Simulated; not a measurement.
**Sb (honeycomb multilayer): the gap up the ladder of methods**

Aim: the gap of Sb (honeycomb multilayer) at several levels of theory on one structure, with the time that each takes.

Method: density functionals, hybrids and G0W0, plane waves, PAW.

**1. The structure**

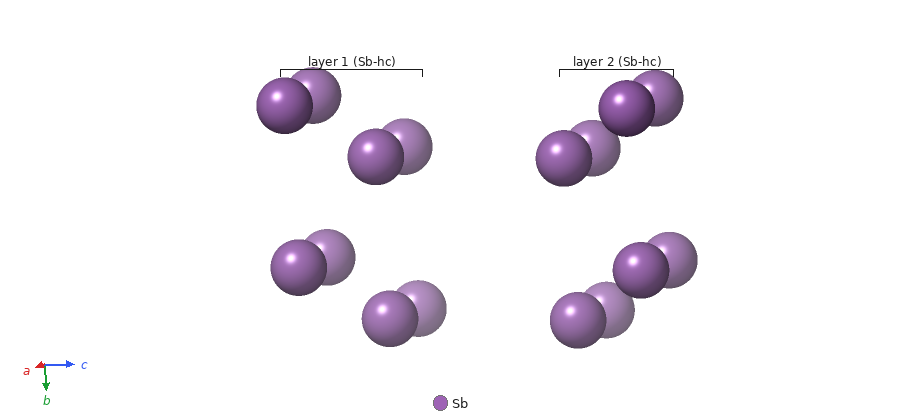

The cell as given, from the side, with the c axis across the page (antimony purple). 2×2×1 cells are drawn.

The cell holds 4 atoms: 4 Sb. Its edges and angles: a = 4.078 Å, b = 4.078 Å, c = 37.800 Å, α = 90.0°, β = 90.0°, γ = 120.0°. Regions: layer 1 (Sb-hc), 2 atoms (2 Sb); layer 2 (Sb-hc), 2 atoms (2 Sb). Vacuum lies along c.

The structure was relaxed with PBE-D3(BJ). The runs that relaxed it are not among those shown. Spin-orbit coupling is left out unless a step names it. The Coulomb interaction is cut off across the vacuum.

**2. PBE on the 6×6×1 mesh**

The cheap functional maps the bands first; the places of the edges decide which points the dearer methods must see.

This step: DFT, PBE, plane waves, PAW; PAW set soft_1.

Input file input.yaml:

```yaml
crystal:
  lattice:
    - [4.078463948, 0.0, 0.0]
    - [-2.039231974, 3.5320533874, 0.0]
    - [0.0, 0.0, 37.8]
  atoms:
    - { symbol: Sb, position: [0.3333333333, 0.6666666667, 0.4468740392] }
    - { symbol: Sb, position: [0.6666666667, 0.3333333333, 0.4033444523] }
    - { symbol: Sb, position: [0.6666666667, 0.3333333333, 0.5966555477] }
    - { symbol: Sb, position: [0.3333333333, 0.6666666667, 0.5531259608] }
  periodic: [true, true, false]
kpoints:
  mp_grid: { grid: [6, 6, 1] }
  band_path:
    path:
      - [0, 0, 0]
      - [0.5, 0, 0]
      - [0.3333333333333, 0.3333333333333, 0]
      - [0, 0, 0]
    npoints: 10
hamiltonian:
  xc: pbe
  pseudopotentials: { kind: paw, paw: { folder: soft_1 } }
scf:
  occupations: { method: fermi_dirac, width: 0.02 }
  n_extra_bands: 5
output:
  eigenvalues: true
  write_density: true
  write_potential: true
  elf: true
  volumetric_format: npy
```

The run is started by

```sh
> dft run input.yaml --threads 4 --pin off --max-ram 17510MiB --backend cpu --events-out ev --progress --plain --runs-dir out
```

Numbers of over 12 decimals in the logs are rounded to 6 here.

What it wrote:

```text
scf.n_extra_bands = 5 over 30 filled bands (N_el = 60.0): the run solves 35 bands
Engine: dft, aarch64-unknown-linux-gnu
Pseudopotentials: kind: paw
Pseudopotential: Sb, paw, valence charge 15, recommended cutoff 420 eV (normal), soft_1/Sb.paw
Functional definition: PBE
  parameter kappa = 0.804
  parameter beta = 0.066725
  exchange = pbe_x(kappa = kappa, mu = beta*pi^2/3)
  correlation = pbe_c(beta = beta)
Crystal: 4 atoms, lattice volume = 544.522 Å³
Basis set: ecut = 420 eV, 10591 PW (Γ)
Bands: 35, of which v1, the nominal top of the filled ones, is band 30 counted from 1 (29 counted from 0)
Symmetry: 12 space group operations
Space group: P-6m2 (ITA 187), of the structure as read, at distance tolerance 8.2e-5 Å
k-points: 7 of 36 (time reversal used)
Non-local potential: Sb, projectors of the file, l = 0: 2, l = 1: 2, l = 2: 2, l = 3: 1
PAW form: soft (Blöchl's): semilocal exchange-correlation on the pseudo side does not see the compensation charge
PAW one-centre angular grid: Sb, 590 points (default); XC on 64 Gauss nodes
Initial density: superposition of atomic densities (neutral atoms: chi_scale 0, normalization atom)
Initial wavefunctions: pseudopotential atomic-orbital guess
Functional: x = pbe(κ = 0.804, μ = 0.219515), c = pbe(β = 0.066725)
iter 1 solved again at ethr=8.11e-4 eV; its pass at ethr=3.10e-3 eV (dr2=4.86e-1 eV) is discarded
SCF iter   1: F=—  HF=-25937.971853 eV  |F-HF|=—  |Δ(HF+E_count)|=         —  Δρ=9.20e-3  dr2=4.88e-1  ethr=8.11e-4  ⟨swp⟩=2.0  Hψ=1801  notcnv=0
preconditioner: auto → Resta (q_TF=auto, 1.889 Å⁻¹)  ε∞=2.0  [insulator: Δε(μ)=1.015 eV  Ē_g=7.160 eV  σ=0.020 eV  W_gap=1.00  n_scr=64 (ndim 8)  ℏωp=7.1 eV  f_vac=0.692  D(μ)=0.00/eV (n_scr^D=0)  ε∞_Penn≈2.0  vacuum switching on, ρ_ref=3.7e-3 e/Å³]
SCF iter   2: F=—  HF=-25937.921025 eV  |F-HF|=—  |Δ(HF+E_count)|=   5.08e-2  Δρ=5.00e-3  dr2=1.36e-1  ethr=8.11e-4  ⟨swp⟩=2.7  Hψ=317  notcnv=0
SCF iter   3: F=—  HF=-25937.912549 eV  |F-HF|=—  |Δ(HF+E_count)|=   8.48e-3  Δρ=7.20e-4  dr2=1.75e-2  ethr=2.27e-4  ⟨swp⟩=3.6  Hψ=448  notcnv=0
SCF iter   4: F=—  HF=-25937.911605 eV  |F-HF|=—  |Δ(HF+E_count)|=   9.44e-4  Δρ=4.98e-4  dr2=6.64e-3  ethr=2.92e-5  ⟨swp⟩=4.0  Hψ=397  notcnv=0
SCF iter   5: F=—  HF=-25937.911487 eV  |F-HF|=—  |Δ(HF+E_count)|=   1.18e-4  Δρ=1.57e-4  dr2=5.05e-4  ethr=1.11e-5  ⟨swp⟩=2.4  Hψ=318  notcnv=0
SCF iter   6: F=—  HF=-25937.911545 eV  |F-HF|=—  |Δ(HF+E_count)|=   5.80e-5  Δρ=3.91e-5  dr2=6.01e-5  ethr=8.41e-7  ⟨swp⟩=2.4  Hψ=310  notcnv=0
SCF iter   7: F=—  HF=-25937.911650 eV  |F-HF|=—  |Δ(HF+E_count)|=   1.05e-4  Δρ=8.61e-6  dr2=6.24e-7  ethr=1.00e-7  ⟨swp⟩=2.9  Hψ=427  notcnv=0
SCF iter   8: F=-25937.911651 eV  HF=-25937.911651 eV  |F-HF|=2.40e-9  |Δ(HF+E_count)|=   1.03e-6  Δρ=2.54e-6  dr2=5.36e-8  ethr=1.67e-10  ⟨swp⟩=9.3  Hψ=1091  notcnv=0
SCF 1 converged in 8 iterations: F = -25937.911651 eV  dr2 = 5.36e-8
[...]
NSCF: frozen V_eff on 31 k-points
WARN: The output density's exchange-correlation potential varies sharply where the density is thin. Do not read a vacuum level from v_tot or v_xc, or from such a field of the output density. On a cell that repeats whose density bears no net charge and no dipole along the vacuum's axis use v_es (v_loc + v_h of the components); under efield.dipole_correction with no amplitude use v_es + v_field, which holds any externa [...]
SCF converged after 8 iterations
Free energy (F): -25937.911651 eV
Harris-Foulkes:  -25937.911651 eV  (|F-HF|=2.40e-9)
Internal energy: -25937.911651 eV  (E = F + TS)
E sigma→0 (E₀):  -25937.911651 eV
Fermi energy:    -4.268695 eV
--- Per-component energies (eV) ---
  E_band       = -1515.705549
  E_kinetic    = 649.081035
  E_local      = -143743.129818  (includes V_loc(G=0)·N_el)
  E_nonlocal   = 1558.932999
  E_hartree    = 70903.860872
  E_xc         = -393.494490
  E_vxc        = -360.202903  (∫ρ·V_xc dr)
  E_paw        = -18174.390860  (= ΣΔE_a)
  E_vpaw       = -1428.100891  (= ΣTr[D̂ρ^β])
  E_aug_tail   = 0.000551  (compensation charges beyond the density's cutoff)
  E_ewald      = 63261.228059
  E_smearing   = -0.000000  (= −TS)
  E_closure    = 0.000000  (closes the sum)
  Σ components = -25937.911651   (vs F -25937.911651, Δ=0.00e0)
--- Band table (eV; the first three rows and the last of 7) ---
  k-point 0: bands = [... 26 lower, -4.7701, -4.7701, -4.7161, -4.7161, -3.2116, -2.7701, -2.0156, -2.0156, ... 1 higher]
  k-point 1: bands = [... 26 lower, -5.8632, -5.3368, -5.2830, -4.8405, -3.1020, -2.8230, -1.5620, -1.5472, ... 1 higher]
  k-point 2: bands = [... 26 lower, -6.0849, -6.0314, -6.0250, -5.3838, -3.8008, -3.2000, -1.9941, -1.3739, ... 1 higher]
  k-point 6: bands = [... 26 lower, -7.0799, -6.7359, -6.5935, -6.3029, -3.6241, -3.1581, -1.6666, -1.6562, ... 1 higher]
```

The job ended after 9.4 s (4 threads of Arm Neoverse V1, shared host; peak memory 0.9 GiB).

This step gave:

```
filled bands                    : 30
gap                             : 0.9153 eV
valence top at                  : Γ
conduction bottom at            : k = (0.000, 0.333, 0.000)
least direct gap                : 1.352 eV
cell height                     : 37.8 Å
thickness between outer atoms   : 7.307 Å
ionisation potential (top face) : 4.716 eV
electron affinity (top face)    : 3.801 eV
```

The gap is indirect, with the least direct gap 0.44 eV higher.

**3. PBE+SOC on the 6×6×1 mesh**

The many-body steps leave out spin-orbit coupling, so its effect is taken from a two-component run, with twice the bands.

This step: DFT, PBE with spin-orbit coupling, plane waves, PAW; PAW set soft_1.

input.yaml, the sections that differ from step 2:

```yaml
kpoints:
  mp_grid: { grid: [6, 6, 1] }
  band_path:
    path:
      - [0.0, 0.0, 0.0]
      - [0.5, 0.0, 0.0]
      - [0.3333333333, 0.3333333333, 0.0]
      - [0.0, 0.3333333333, 0.0]
      - [0.25, 0.0, 0.0]
    npoints: 1
hamiltonian:
  xc: pbe
  pseudopotentials: { kind: paw_fr, paw: { folder: soft_1 } }
scf:
  occupations: { method: fermi_dirac, width: 0.02 }
  n_extra_bands: 10
magnetization:
  noncollinear: true
  spin_orbit: true
# crystal, output: as in step 2
```

What it wrote:

```text
[...]
non-collinear run that drives no moment, with spin-orbit: no starting moment large enough to seed its density (crystal.atoms[].spin), no starting occupations that ask for one, no magnetisation constraint and no magnetic field, so the semilocal B_xc is pinned to zero
Crystal: 4 atoms, lattice volume = 544.522 Å³
Basis set: ecut = 420 eV, 10591 PW (Γ)
Bands: 70, of which v1, the nominal top of the filled ones, is band 60 counted from 1 (59 counted from 0)
Symmetry: 12 space group operations + 12 with time reversal
[...]
k-points: 7 of 36 (time reversal used)
Projection manifold: j_resolved (fully-relativistic pseudo-atomic orbitals)
[...]
SCF iter   1: F=—  HF=-25947.618294 eV  |F-HF|=—  |Δ(HF+E_count)|=         —  Δρ=9.13e-3  dr2=4.87e-1  dr2_m=0.00e0 (ungated)  ethr=8.03e-4  |M|=0.00e0 ∫|m|=0.00e0 μB  |m|>n=0.0e0 m-floor=0.0e0 τ_xc=0.0e0  β_m=0.30  ⟨swp⟩=2.0  Hψ=3485  notcnv=0
[...]
Magnetization: |M| = 0.0000 μB,  M = (+0.0000, +0.0000, +0.0000) μB
Absolute magnetization: 0.0000 μB (∫|m|)
  site 0: m = (+0.0000, +0.0000, +0.0000) μB, |m| = 0.0000 μB  (R = 1.18 Å)
  site 1: m = (+0.0000, +0.0000, +0.0000) μB, |m| = 0.0000 μB  (R = 1.18 Å)
  site 2: m = (+0.0000, +0.0000, +0.0000) μB, |m| = 0.0000 μB  (R = 1.18 Å)
  site 3: m = (+0.0000, +0.0000, +0.0000) μB, |m| = 0.0000 μB  (R = 1.18 Å)
Free energy (F): -25947.558607 eV
[...]
Internal energy: -25947.558607 eV  (E = F + TS)
E sigma→0 (E₀):  -25947.558607 eV
Fermi energy:    -4.136162 eV
[...]
--- Band table (eV; the first three rows and the last of 7) ---
  k-point 0: bands = [... 56 lower, -4.4971, -4.4971, -4.4408, -4.4408, -3.2608, -3.2608, -2.8794, -2.8794, ... 6 higher]
  k-point 1: bands = [... 56 lower, -5.2212, -5.2212, -4.7596, -4.7596, -3.1320, -3.1320, -2.8572, -2.8572, ... 6 higher]
  k-point 2: bands = [... 56 lower, -5.8372, -5.8372, -5.3352, -5.3352, -3.7968, -3.7968, -3.2042, -3.2042, ... 6 higher]
  k-point 6: bands = [... 56 lower, -6.6497, -6.5114, -6.4096, -6.2110, -3.6318, -3.6096, -3.1695, -3.1534, ... 6 higher]
[key lines of the parts left out:]
SCF converged after 8 iterations
```

Elapsed: 37 s, on 4 threads; peak memory 2.6 GiB.

Numbers from this step:

```yaml
gap: 0.6440 eV
valence_top_at: Γ
conduction_bottom_at: k = (0.000, 0.333, 0.000)
least_direct_gap: 1.180 eV
cell_height: 37.8 Å
thickness_between_outer_atoms: 7.307 Å
ionisation_potential_top_face: 4.441 eV
electron_affinity_top_face: 3.797 eV
```

The gap stands −0.27 eV against PBE.

**4. HSE06 on the 3×3×1 mesh**

The screened hybrid is the usual rung above semilocal functionals: a quarter of exact exchange, cut off beyond a few ångström.

This step: DFT, HSE06, plane waves, PAW; PAW set soft_1.

Changes to input.yaml since step 3:

```diff
@@ -12,3 +12,3 @@
 kpoints:
-  mp_grid: { grid: [6, 6, 1] }
+  mp_grid: { grid: [3, 3, 1] }
   band_path:
@@ -22,15 +22,8 @@
 hamiltonian:
-  xc: pbe
-  pseudopotentials: { kind: paw_fr, paw: { folder: soft_1 } }
+  xc: hse06
+  pseudopotentials: { kind: paw, paw: { folder: soft_1 } }
 scf:
-  occupations: { method: fermi_dirac, width: 0.02 }
-  n_extra_bands: 10
-magnetization:
-  noncollinear: true
-  spin_orbit: true
+  occupations: { method: fixed }
+  n_extra_bands: 5
 output:
   eigenvalues: true
-  write_density: true
-  write_potential: true
-  elf: true
-  volumetric_format: npy
```

What it wrote:

```text
[...]
davidson cushion auto → on  (no smearing: the cushion is to keep the highest requested band from converging to the state above it; pin scf.eigensolver.cushion to override)
Crystal: 4 atoms, lattice volume = 544.522 Å³
Basis set: ecut = 420 eV, 10591 PW (Γ)
Bands: 35, of which v1, the nominal top of the filled ones, is band 30 counted from 1 (29 counted from 0)
[... 1 set-up line as in the run before ...]
[...]
k-points: 3 of 9 (time reversal used)
[...]
Internal energy: -25954.197601 eV  (E = F + TS)
E sigma→0 (E₀):  -25954.197601 eV
Fermi energy:    -4.977972 eV
[...]
--- Band table (eV) ---
  k-point 0: bands = [... 26 lower, -5.0352, -5.0352, -4.9780, -4.9780, -2.7358, -2.2727, -1.6118, -1.6118, ... 1 higher]
  k-point 1: bands = [... 26 lower, -6.4621, -6.4050, -6.3524, -5.6120, -3.5100, -2.8681, -1.5897, -0.9406, ... 1 higher]
  k-point 2: bands = [... 26 lower, -7.5376, -7.1401, -6.9950, -6.6407, -3.3550, -2.8438, -1.2605, -1.2388, ... 1 higher]
  the weakly bound empty levels are not read free of the cell's end (exact_exchange)
[key lines of the parts left out:]
Free energy (F): -25954.197601 eV
```

Run time: 88 s. Hardware: 4 threads; peak memory 3.7 GiB.

Numbers from this step:

* gap: 1.468 eV
* valence top at: Γ
* conduction bottom at: k = (0.000, 0.333, 0.000)
* least direct gap: 1.865 eV
* ionisation potential (top face): 4.978 eV
* electron affinity (top face): 3.510 eV

The gap stands +0.55 eV against PBE.

**5. G0W0@PBE, 3×3×1 mesh, 647 empty bands, screening to 65 eV, PAW set soft_1 files**

Now the one-shot GW correction: screening in the RPA, then the self-energy of the levels asked for. This step takes PAW set soft_1 files.

This step: G0W0 on PBE, plane waves, PAW; PAW set soft_1.

Changes to input.yaml since step 4:

```diff
@@ -13,12 +13,4 @@
   mp_grid: { grid: [3, 3, 1] }
-  band_path:
-    path:
-      - [0.0, 0.0, 0.0]
-      - [0.5, 0.0, 0.0]
-      - [0.3333333333, 0.3333333333, 0.0]
-      - [0.0, 0.3333333333, 0.0]
-      - [0.25, 0.0, 0.0]
-    npoints: 1
 hamiltonian:
-  xc: hse06
+  xc: pbe
   pseudopotentials: { kind: paw, paw: { folder: soft_1 } }
@@ -26,4 +18,8 @@
   occupations: { method: fixed }
-  n_extra_bands: 5
-output:
-  eigenvalues: true
+  convergence: { dr2_threshold: 1.0e-10 }
+gw:
+  n_empty_bands: 647
+  ecut_chi: 65.0
+  qp_bands: [v2, c2]
+  qp_kpoints: band_edges
+  screening: { model: contour_deformation }
```

What it wrote:

```text
[...]
Crystal: 4 atoms, lattice volume = 544.522 Å³
Basis set: ecut = 420 eV, 10591 PW (Γ)
Bands: 36, of which v1, the nominal top of the filled ones, is band 30 counted from 1 (29 counted from 0)
[... 1 set-up line as in the run before ...]
[...]
k-points: 3 of 9 (time reversal used)
[...]
1    31     -3.6296    -7.2420    -3.2728   -10.5013  0.7327    -3.6432    -3.6432  root
     1    32     -3.0258    -7.5221    -3.5501   -11.1611  0.7170    -2.9366    -2.9370  root
     2    29     -6.4241   -14.2750     1.7964   -12.2186  0.6736    -6.6932    -6.6841  root
     2    30     -6.1280   -14.2311     1.4881   -12.5324  0.7007    -6.3404    -6.3386  root
     2    31     -3.4491    -6.5863    -3.2559    -9.8188  0.7280    -3.4726    -3.4726  root
     2    32     -2.9796    -6.9865    -3.4449   -10.4770  0.7101    -2.9340    -2.9342  root
[key lines of the parts left out:]
SCF converged after 11 iterations
Free energy (F): -25937.165783 eV
Fermi energy:    -4.521325 eV
```

It took 3.9 min on 4 threads; peak memory 6.6 GiB; 15 min of CPU time.

Numbers from this step:

- bands summed: 677
- plane waves in the screening matrix: 667
- G0W0 gap on the mesh: 1.104 eV
- k of the valence top: 0, 0, 0
- k of the conduction bottom: 0, 0.3333, 0
- starting gap on the mesh: 0.8917 eV
- least direct G0W0 gap on the computed points: 1.732 eV

The gap on the mesh goes from 0.89 eV to 1.10 eV, a correction of +0.21 eV. Between the two edge states, bare exchange in place of the xc potential would open the gap by 4.78 eV, and correlation takes back 4.57 eV. The start differs from the 0.92 eV found before because the density comes from another mesh.

**6. Gap and cost by level**

Times are wall times on 4 threads of Arm Neoverse V1, shared host, good to a factor of about two. G0W0 rows are gaps on the mesh, lowered by the amount that the mesh misses the start's edges, a rough step that assumes the same correction there, and left as they are where G0W0 moved an edge. Each GW time includes its own self-consistent start, and the row with a band path holds that path's cost.

| level | mesh | empty bands, cutoff | gap (eV) | least direct gap (eV) | time |
| --- | --- | --- | --- | --- | --- |
| PBE | 6×6×1 | - | 0.92 | 1.35 | 9.4 s |
| PBE+SOC | 6×6×1 | - | 0.64 | 1.18 | 37 s |
| HSE06 | 3×3×1 | - | 1.47 | 1.87 | 88 s |
| G0W0@PBE | 3×3×1 | 647, 65 eV | 1.10 | - | 3.9 min |

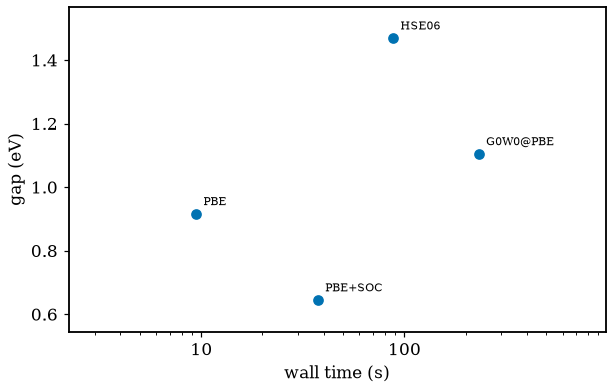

Gap against wall time for each level.

**7. Outcome**

| Property | Result |
| --- | --- |
| PBE | 0.92 eV |
| PBE+SOC | 0.64 eV |
| HSE06 | 1.47 eV |
| G0W0@PBE | 1.10 eV (677 bands) |
| how G0W0 is read | gap on the mesh, lowered by the amount that the mesh misses the start's edges, a rough step that assumes the same correction there |
| known limits | not at the basis limit; coarse mesh for a sheet; no spin-orbit coupling |

In words: The lowest rung within 0.25 eV of G0W0@PBE is PBE (0.92 eV). Of the functionals, PBE lies nearest G0W0@PBE (−0.19 eV), at 0.041 times its time. Spin-orbit coupling changes the PBE gap by −0.27 eV; only rows marked SOC hold it. Bands and cutoff are finite, so the gap is not at the basis limit. The miss can reach some tenths of an eV and take either sign; the mesh is an error of its own. The mesh in the plane is coarse for a sheet; gap and any exciton binding can still move on denser ones.

[Paths, hosts, dates, memory and timing lines, banners, echoed tables and standing remarks are left out of the program output.]

[Logs are printed without paths, hosts, clocks, repeated set-up lines and the standing remarks that a program may print on its own settings, such as how far it seeks lower states.]

[Runs of the session that timed out or met a known fault of the program may be left out.]

[Cells called generated may have been cut or substituted from an entry of the Crystallography Open Database or the Materials Project.]

[Hosts, paths, dates, database ids (printed as entryN), source tags and the programs' standing remarks are cut or masked in the printed files.]
